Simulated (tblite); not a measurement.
Run report: C$_{5}$H$_{8}$F$_{2}$O$_{2}$, geometry relaxation

- system: C$_{5}$H$_{8}$F$_{2}$O$_{2}$
- method: GFN2-xTB geometry optimisation, gas phase (tblite 0.8.0)

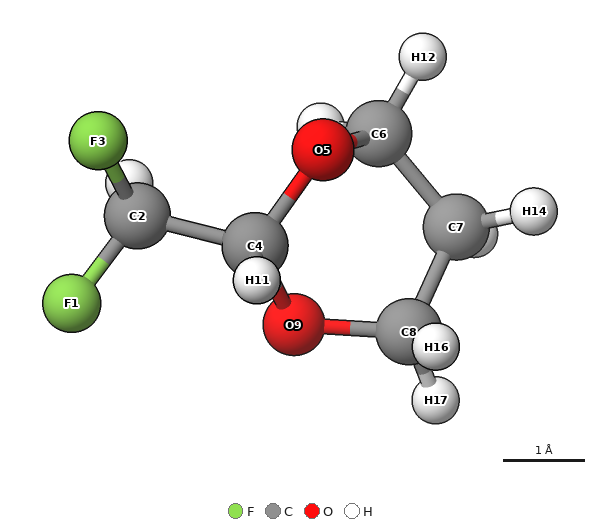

Figure 1. The starting structure (ball-and-stick view, seen at a tilt; atoms are numbered from 1 in the order of the input). Bond lengths as drawn: C–C 1.52 to 1.54 Å, C–F 1.36 to 1.38 Å, C–H 1.08 to 1.10 Å and C–O 1.42 to 1.46 Å.

### Key numbers

| quantity | value |
| --- | --- |
| outcome | converged |
| total energy | −881.2062 eV |
| hardware | 1 CPU thread, shared host |
| peak memory | 0.18 GiB |

### Input file
```
{"job": {"xc": "GFN2-xTB", "basis": "xTB", "kind": "relax"}, "charge": 0, "multiplicity": 1}
F      3.005600     0.559300    -1.074100
C      2.173400    -0.409400    -0.604900
F      2.974900    -1.223200     0.170600
C      1.051600     0.209100     0.247500
O      0.277900    -0.822100     0.922200
C     -0.907000    -1.142100     0.188000
C     -1.816100     0.075100     0.156100
C     -0.989300     1.353800     0.092200
O      0.244400     1.064100    -0.557800
H      1.789600    -0.994600    -1.434600
H      1.508900     0.808600     1.041300
H     -1.403600    -1.984000     0.687600
H     -0.641600    -1.468200    -0.811400
H     -2.447500     0.106800     1.049800
H     -2.494600    -0.000500    -0.698000
H     -0.806700     1.762400     1.098400
H     -1.526900     2.117000    -0.483000
```

The first line tells a small driver script what to run in tblite; the rest is the geometry in Å.

Command:
```bash
OMP_NUM_THREADS=1 python <driver script> task.json out
```

### Log
```
step      E/eV     max force
  0    -881.03820    1.376
  1    -881.11815    0.544
  2    -881.14124    0.402
  3    -881.16037    0.385
  4    -881.18033    0.442
  5    -881.18959    0.224
  6    -881.19437    0.140
  7    -881.19735    0.114
  8    -881.19916    0.101
  9    -881.20002    0.071
 10    -881.20048    0.060
 11    -881.20087    0.064
 12    -881.20129    0.064
 13    -881.20173    0.054
 14    -881.20218    0.057
 15    -881.20263    0.066
 16    -881.20303    0.055
 17    -881.20337    0.041
 18    -881.20366    0.037
 19    -881.20366    0.037
 20    -881.20380    0.028
 21    -881.20408    0.024
 22    -881.20415    0.025
 23    -881.20435    0.021
 24    -881.20444    0.020
 25    -881.20452    0.019
 26    -881.20457    0.020
 27    -881.20465    0.020
 28    -881.20474    0.023
 29    -881.20484    0.024
 30    -881.20491    0.024
 31    -881.20499    0.020
 32    -881.20506    0.023
 33    -881.20512    0.020
 34    -881.20517    0.019
 35    -881.20521    0.016
 36    -881.20525    0.018
 37    -881.20529    0.019
 38    -881.20532    0.014
 39    -881.20534    0.011
 40    -881.20535    0.006
 41    -881.20536    0.006
 42    -881.20537    0.008
 43    -881.20538    0.009
 44    -881.20539    0.010
 45    -881.20541    0.010
 46    -881.20543    0.010
 47    -881.20545    0.010
 48    -881.20547    0.011
 49    -881.20550    0.010
 50    -881.20552    0.009
 51    -881.20554    0.011
 52    -881.20557    0.014
 53    -881.20561    0.015
 54    -881.20565    0.016
 55    -881.20568    0.018
 56    -881.20572    0.016
 57    -881.20576    0.017
 58    -881.20582    0.022
 59    -881.20587    0.018
 60    -881.20590    0.013
 61    -881.20592    0.011
 62    -881.20594    0.010
 63    -881.20596    0.011
 64    -881.20597    0.009
 65    -881.20598    0.008
 66    -881.20599    0.007
 67    -881.20600    0.007
 68    -881.20601    0.006
 69    -881.20602    0.009
 70    -881.20603    0.011
 71    -881.20605    0.013
 72    -881.20607    0.012
 73    -881.20608    0.009
 74    -881.20610    0.008
 75    -881.20611    0.008
 76    -881.20612    0.009
 77    -881.20613    0.009
 78    -881.20614    0.008
 79    -881.20615    0.008
 80    -881.20616    0.008
 81    -881.20616    0.006
 82    -881.20617    0.005
 83    -881.20617    0.005
 84    -881.20618    0.005
 85    -881.20618    0.006
 86    -881.20619    0.003
```

### Trajectory as extended XYZ (Å, eV, eV/Å), 12 frames, from step=0 to step=86
```
17
Properties=species:S:1:pos:R:3:forces:R:3 step=0 energy=-881.03820
F     3.0056    0.5593   -1.0741   -0.4170  -0.3310   0.0990
C     2.1734   -0.4094   -0.6049    0.6740   0.0790   0.5740
F     2.9749   -1.2232    0.1706   -0.7000   0.5380  -0.4730
C     1.0516    0.2091    0.2475   -1.3030  -0.1910   0.3990
O     0.2779   -0.8221    0.9222    0.5170   0.7710  -0.9750
C    -0.9070   -1.1421    0.1880    0.3220  -0.0800   0.5160
C    -1.8161    0.0751    0.1561   -1.0450   0.0190   0.1680
C    -0.9893    1.3538    0.0922    0.1240   0.0440  -0.0970
O     0.2444    1.0641   -0.5578    0.4870  -0.5430   0.3640
H     1.7896   -0.9946   -1.4346   -0.0120  -0.1820  -0.3300
H     1.5089    0.8086    1.0413    0.1470  -0.0470   0.2790
H    -1.4036   -1.9840    0.6876    0.3240   0.1920   0.1070
H    -0.6416   -1.4682   -0.8114    0.1070  -0.0060  -0.4040
H    -2.4475    0.1068    1.0498    0.1080  -0.0470   0.0000
H    -2.4946   -0.0005   -0.6980    0.1350   0.0170  -0.0460
H    -0.8067    1.7624    1.0984    0.1190  -0.1340  -0.0880
H    -1.5269    2.1170   -0.4830    0.4120  -0.0960  -0.0940
17
Properties=species:S:1:pos:R:3:forces:R:3 step=7 energy=-881.19735
F     2.9661    0.5659   -1.0747   -0.0210   0.0260  -0.0040
C     2.1520   -0.3984   -0.5998    0.0370  -0.0170   0.0370
F     2.9183   -1.2009    0.1718    0.0110   0.0040  -0.0200
C     1.0293    0.2132    0.2680   -0.0790  -0.0520   0.0430
O     0.2887   -0.8042    0.8908    0.0360   0.0910  -0.0580
C    -0.8977   -1.1294    0.1833    0.0450  -0.0240   0.0680
C    -1.8543    0.0722    0.1623    0.0270   0.0110  -0.0160
C    -0.9858    1.3362    0.0852    0.0560   0.0370  -0.0370
O     0.2520    1.0347   -0.5447    0.0780  -0.0370   0.0540
H     1.7870   -0.9921   -1.4505   -0.0730   0.0540   0.0220
H     1.5121    0.7860    1.0860   -0.0350  -0.0420  -0.0580
H    -1.3276   -1.9677    0.7261   -0.0060  -0.0940   0.0080
H    -0.6498   -1.4470   -0.8378   -0.0370   0.0420   0.0150
H    -2.4617    0.0977    1.0678    0.0120  -0.0100  -0.0790
H    -2.5021   -0.0018   -0.7105   -0.0400  -0.0060   0.0550
H    -0.7858    1.7349    1.0879   -0.0200  -0.0100   0.0180
H    -1.4478    2.1128   -0.5211    0.0090   0.0290  -0.0480
17
Properties=species:S:1:pos:R:3:forces:R:3 step=15 energy=-881.20263
F     2.9537    0.5744   -1.0712   -0.0050   0.0320  -0.0240
C     2.1489   -0.3966   -0.5944    0.0220   0.0010  -0.0080
F     2.9291   -1.2032    0.1559   -0.0140  -0.0250  -0.0120
C     1.0304    0.2086    0.2791   -0.0080  -0.0250   0.0270
O     0.2881   -0.8072    0.8964    0.0020   0.0410  -0.0040
C    -0.8982   -1.1334    0.1897    0.0270   0.0060  -0.0060
C    -1.8516    0.0718    0.1603    0.0080   0.0040   0.0010
C    -0.9786    1.3356    0.0752   -0.0040   0.0140   0.0070
O     0.2646    1.0326   -0.5402    0.0000  -0.0460   0.0480
H     1.7595   -0.9745   -1.4445    0.0020   0.0000  -0.0010
H     1.5122    0.7811    1.0951   -0.0250  -0.0210   0.0070
H    -1.3204   -1.9841    0.7238   -0.0240   0.0240   0.0020
H    -0.6549   -1.4399   -0.8348    0.0170  -0.0050  -0.0150
H    -2.4602    0.1055    1.0630    0.0140   0.0030  -0.0030
H    -2.5096   -0.0079   -0.7042    0.0090  -0.0050   0.0070
H    -0.7913    1.7354    1.0799    0.0040   0.0150   0.0110
H    -1.4287    2.1137   -0.5390   -0.0260  -0.0130  -0.0370
17
Properties=species:S:1:pos:R:3:forces:R:3 step=23 energy=-881.20435
F     2.9455    0.5805   -1.0722    0.0030   0.0190   0.0020
C     2.1471   -0.3957   -0.5941    0.0150   0.0000  -0.0140
F     2.9325   -1.2085    0.1432    0.0000  -0.0080   0.0020
C     1.0309    0.2043    0.2873    0.0150  -0.0090   0.0040
O     0.2871   -0.8094    0.9020   -0.0070   0.0000   0.0140
C    -0.8959   -1.1327    0.1902   -0.0040  -0.0050  -0.0070
C    -1.8482    0.0727    0.1605   -0.0050  -0.0060   0.0060
C    -0.9768    1.3369    0.0730   -0.0170   0.0000   0.0010
O     0.2689    1.0293   -0.5338   -0.0040  -0.0010   0.0190
H     1.7535   -0.9675   -1.4458   -0.0130  -0.0060  -0.0090
H     1.5095    0.7739    1.1059    0.0090  -0.0020   0.0090
H    -1.3264   -1.9805    0.7221   -0.0030   0.0000  -0.0030
H    -0.6479   -1.4378   -0.8337    0.0050  -0.0090  -0.0080
H    -2.4550    0.1059    1.0639    0.0040   0.0040   0.0140
H    -2.5085   -0.0098   -0.7017    0.0090   0.0020  -0.0030
H    -0.7957    1.7449    1.0762   -0.0030   0.0150  -0.0130
H    -1.4276    2.1055   -0.5530    0.0000   0.0050  -0.0140
17
Properties=species:S:1:pos:R:3:forces:R:3 step=31 energy=-881.20499
F     2.9418    0.5849   -1.0686   -0.0020   0.0100   0.0000
C     2.1453   -0.3954   -0.5955    0.0140  -0.0060  -0.0050
F     2.9331   -1.2123    0.1347    0.0030  -0.0100   0.0080
C     1.0317    0.2009    0.2932    0.0130  -0.0060  -0.0040
O     0.2856   -0.8116    0.9062    0.0010  -0.0020   0.0040
C    -0.8954   -1.1336    0.1899   -0.0020  -0.0010   0.0010
C    -1.8471    0.0726    0.1630    0.0060  -0.0020  -0.0020
C    -0.9786    1.3391    0.0715   -0.0030  -0.0010  -0.0020
O     0.2715    1.0307   -0.5255    0.0070   0.0080   0.0070
H     1.7517   -0.9634   -1.4502   -0.0180   0.0070  -0.0040
H     1.5170    0.7646    1.1123   -0.0110   0.0040   0.0040
H    -1.3298   -1.9813    0.7185    0.0050  -0.0030   0.0040
H    -0.6434   -1.4400   -0.8331   -0.0060   0.0140  -0.0020
H    -2.4500    0.1040    1.0695    0.0030   0.0050  -0.0130
H    -2.5072   -0.0090   -0.6995   -0.0090  -0.0050   0.0160
H    -0.8059    1.7621    1.0700   -0.0020  -0.0090  -0.0020
H    -1.4272    2.0998   -0.5663    0.0030  -0.0020  -0.0110
17
Properties=species:S:1:pos:R:3:forces:R:3 step=39 energy=-881.20534
F     2.9404    0.5878   -1.0650    0.0040   0.0010   0.0000
C     2.1450   -0.3950   -0.5951    0.0040   0.0000   0.0010
F     2.9339   -1.2179    0.1269    0.0000  -0.0060   0.0020
C     1.0340    0.1990    0.2986   -0.0010   0.0010  -0.0020
O     0.2862   -0.8141    0.9078   -0.0040   0.0010   0.0000
C    -0.8946   -1.1338    0.1901   -0.0040   0.0030  -0.0010
C    -1.8462    0.0722    0.1643    0.0030   0.0010   0.0000
C    -0.9781    1.3390    0.0676   -0.0050   0.0000   0.0020
O     0.2768    1.0323   -0.5196   -0.0090  -0.0060  -0.0030
H     1.7447   -0.9558   -1.4517   -0.0020   0.0050   0.0000
H     1.5183    0.7600    1.1199   -0.0020   0.0010   0.0020
H    -1.3283   -1.9830    0.7171    0.0000  -0.0010  -0.0060
H    -0.6434   -1.4353   -0.8346    0.0010   0.0000   0.0050
H    -2.4461    0.1071    1.0727    0.0080  -0.0030  -0.0030
H    -2.5120   -0.0126   -0.6936    0.0020  -0.0010   0.0070
H    -0.8141    1.7683    1.0646    0.0040   0.0020  -0.0030
H    -1.4234    2.0938   -0.5798    0.0000   0.0000   0.0000
17
Properties=species:S:1:pos:R:3:forces:R:3 step=46 energy=-881.20543
F     2.9436    0.5875   -1.0617    0.0000   0.0000   0.0090
C     2.1455   -0.3943   -0.5940   -0.0040  -0.0010   0.0010
F     2.9320   -1.2221    0.1250   -0.0030  -0.0010   0.0010
C     1.0338    0.1989    0.2994   -0.0060   0.0030   0.0020
O     0.2860   -0.8144    0.9089   -0.0010  -0.0050  -0.0090
C    -0.8940   -1.1335    0.1897   -0.0040  -0.0010  -0.0030
C    -1.8458    0.0721    0.1659    0.0010  -0.0010   0.0030
C    -0.9783    1.3391    0.0656    0.0000  -0.0040  -0.0010
O     0.2762    1.0293   -0.5214    0.0000   0.0070   0.0030
H     1.7421   -0.9501   -1.4521    0.0050  -0.0050  -0.0050
H     1.5149    0.7608    1.1218    0.0050   0.0080  -0.0040
H    -1.3285   -1.9842    0.7135    0.0020  -0.0010   0.0020
H    -0.6421   -1.4331   -0.8353    0.0030   0.0020  -0.0010
H    -2.4416    0.1064    1.0768    0.0000   0.0010   0.0000
H    -2.5144   -0.0142   -0.6895    0.0000   0.0030   0.0070
H    -0.8131    1.7712    1.0613    0.0010   0.0000  -0.0070
H    -1.4234    2.0923   -0.5839    0.0020  -0.0050   0.0030
17
Properties=species:S:1:pos:R:3:forces:R:3 step=54 energy=-881.20565
F     2.9523    0.5881   -1.0432    0.0140  -0.0080  -0.0020
C     2.1456   -0.3940   -0.5916    0.0000   0.0010   0.0010
F     2.9208   -1.2350    0.1243    0.0040   0.0080   0.0030
C     1.0324    0.1993    0.2988   -0.0100  -0.0020   0.0030
O     0.2864   -0.8160    0.9073   -0.0010   0.0000   0.0000
C    -0.8931   -1.1339    0.1866    0.0020   0.0020   0.0050
C    -1.8449    0.0711    0.1724   -0.0050   0.0040   0.0020
C    -0.9792    1.3383    0.0609    0.0090   0.0030  -0.0080
O     0.2745    1.0258   -0.5257    0.0080   0.0020  -0.0040
H     1.7439   -0.9394   -1.4573    0.0070   0.0050  -0.0080
H     1.5104    0.7664    1.1198    0.0010  -0.0100  -0.0040
H    -1.3258   -1.9886    0.7053    0.0000   0.0000   0.0020
H    -0.6399   -1.4264   -0.8402   -0.0060   0.0030   0.0010
H    -2.4297    0.1065    1.0900   -0.0050  -0.0050   0.0090
H    -2.5239   -0.0150   -0.6745   -0.0060  -0.0040  -0.0030
H    -0.8111    1.7797    1.0520   -0.0110  -0.0010  -0.0020
H    -1.4256    2.0850   -0.5949   -0.0040   0.0030   0.0050
17
Properties=species:S:1:pos:R:3:forces:R:3 step=62 energy=-881.20594
F     2.9730    0.5853   -1.0185    0.0050   0.0030  -0.0020
C     2.1495   -0.3934   -0.5900    0.0000   0.0040   0.0030
F     2.9071   -1.2497    0.1265    0.0010  -0.0010  -0.0040
C     1.0311    0.1992    0.2954   -0.0070   0.0010   0.0030
O     0.2865   -0.8173    0.9036    0.0070  -0.0060  -0.0030
C    -0.8939   -1.1332    0.1839    0.0060  -0.0010   0.0020
C    -1.8466    0.0704    0.1820    0.0000   0.0030   0.0000
C    -0.9822    1.3376    0.0533    0.0090   0.0040   0.0000
O     0.2722    1.0223   -0.5314    0.0030  -0.0010  -0.0030
H     1.7547   -0.9229   -1.4688    0.0050  -0.0010   0.0030
H     1.5072    0.7672    1.1167   -0.0040   0.0000  -0.0030
H    -1.3222   -1.9934    0.6969   -0.0060   0.0040   0.0000
H    -0.6431   -1.4150   -0.8463   -0.0040  -0.0070  -0.0020
H    -2.4148    0.1061    1.1101   -0.0060   0.0010   0.0030
H    -2.5399   -0.0185   -0.6528   -0.0060  -0.0030  -0.0020
H    -0.8147    1.7905    1.0390   -0.0010   0.0030   0.0060
H    -1.4308    2.0769   -0.6095   -0.0010  -0.0040   0.0000
17
Properties=species:S:1:pos:R:3:forces:R:3 step=70 energy=-881.20603
F     2.9808    0.5864   -1.0101   -0.0020   0.0010   0.0010
C     2.1526   -0.3919   -0.5894   -0.0030   0.0010   0.0030
F     2.9047   -1.2539    0.1259    0.0030   0.0020  -0.0010
C     1.0311    0.1984    0.2940   -0.0070   0.0040   0.0010
O     0.2881   -0.8213    0.8995    0.0030   0.0010   0.0000
C    -0.8949   -1.1333    0.1827    0.0050  -0.0080   0.0040
C    -1.8467    0.0710    0.1857    0.0000  -0.0030  -0.0020
C    -0.9824    1.3376    0.0514    0.0020   0.0010  -0.0020
O     0.2717    1.0204   -0.5332   -0.0010   0.0000  -0.0050
H     1.7600   -0.9168   -1.4719    0.0030   0.0030  -0.0010
H     1.5036    0.7680    1.1163    0.0010  -0.0060   0.0010
H    -1.3243   -1.9927    0.6956   -0.0040  -0.0070   0.0070
H    -0.6479   -1.4157   -0.8483   -0.0040   0.0030  -0.0030
H    -2.4108    0.1072    1.1165    0.0030   0.0010   0.0020
H    -2.5448   -0.0198   -0.6450   -0.0050   0.0050  -0.0050
H    -0.8155    1.7952    1.0352    0.0050   0.0010   0.0000
H    -1.4322    2.0732   -0.6146    0.0030   0.0020  -0.0010
17
Properties=species:S:1:pos:R:3:forces:R:3 step=78 energy=-881.20614
F     2.9873    0.5924   -0.9979   -0.0070  -0.0020   0.0040
C     2.1564   -0.3885   -0.5885   -0.0010  -0.0050   0.0010
F     2.9041   -1.2555    0.1252    0.0060   0.0020   0.0000
C     1.0297    0.1959    0.2919    0.0010   0.0010  -0.0010
O     0.2886   -0.8278    0.8937    0.0020   0.0040   0.0010
C    -0.8985   -1.1358    0.1823    0.0040   0.0020   0.0000
C    -1.8469    0.0715    0.1893   -0.0010  -0.0010   0.0020
C    -0.9814    1.3370    0.0477   -0.0010  -0.0010   0.0000
O     0.2712    1.0159   -0.5375   -0.0020  -0.0030  -0.0020
H     1.7685   -0.9073   -1.4765    0.0030   0.0020  -0.0040
H     1.4975    0.7657    1.1168    0.0000  -0.0010   0.0010
H    -1.3274   -1.9940    0.6986   -0.0030   0.0030  -0.0040
H    -0.6580   -1.4188   -0.8501    0.0020  -0.0010  -0.0010
H    -2.4039    0.1096    1.1242   -0.0040   0.0030   0.0010
H    -2.5508   -0.0178   -0.6368   -0.0010  -0.0010   0.0030
H    -0.8116    1.7996    1.0287    0.0000  -0.0020   0.0000
H    -1.4318    2.0698   -0.6210    0.0020   0.0000   0.0000
17
Properties=species:S:1:pos:R:3:forces:R:3 step=86 energy=-881.20619
F     2.9879    0.5967   -0.9918   -0.0030  -0.0010   0.0010
C     2.1583   -0.3879   -0.5880    0.0010   0.0000  -0.0010
F     2.9068   -1.2552    0.1245   -0.0010   0.0020  -0.0010
C     1.0289    0.1936    0.2909    0.0030   0.0000  -0.0010
O     0.2879   -0.8301    0.8927    0.0020   0.0000  -0.0020
C    -0.9004   -1.1362    0.1824   -0.0010   0.0010   0.0010
C    -1.8476    0.0720    0.1913   -0.0010   0.0010   0.0000
C    -0.9808    1.3362    0.0459   -0.0010  -0.0010   0.0010
O     0.2706    1.0121   -0.5401    0.0000  -0.0010   0.0010
H     1.7742   -0.9039   -1.4794    0.0010  -0.0010   0.0030
H     1.4951    0.7646    1.1160   -0.0010   0.0000   0.0000
H    -1.3306   -1.9938    0.6984    0.0000  -0.0010  -0.0020
H    -0.6611   -1.4191   -0.8505   -0.0010   0.0020   0.0010
H    -2.4021    0.1123    1.1278    0.0010  -0.0010   0.0000
H    -2.5544   -0.0177   -0.6323    0.0000   0.0010   0.0000
H    -0.8091    1.7999    1.0260    0.0000   0.0010  -0.0010
H    -1.4306    2.0686   -0.6236    0.0000  -0.0010   0.0000
```

Time and hardware: the GFN2-xTB geometry optimisation behind this (17 atoms in its input) took 0.36 s on one thread of Arm Neoverse V2. The machine was shared with other jobs, which can slow a run.
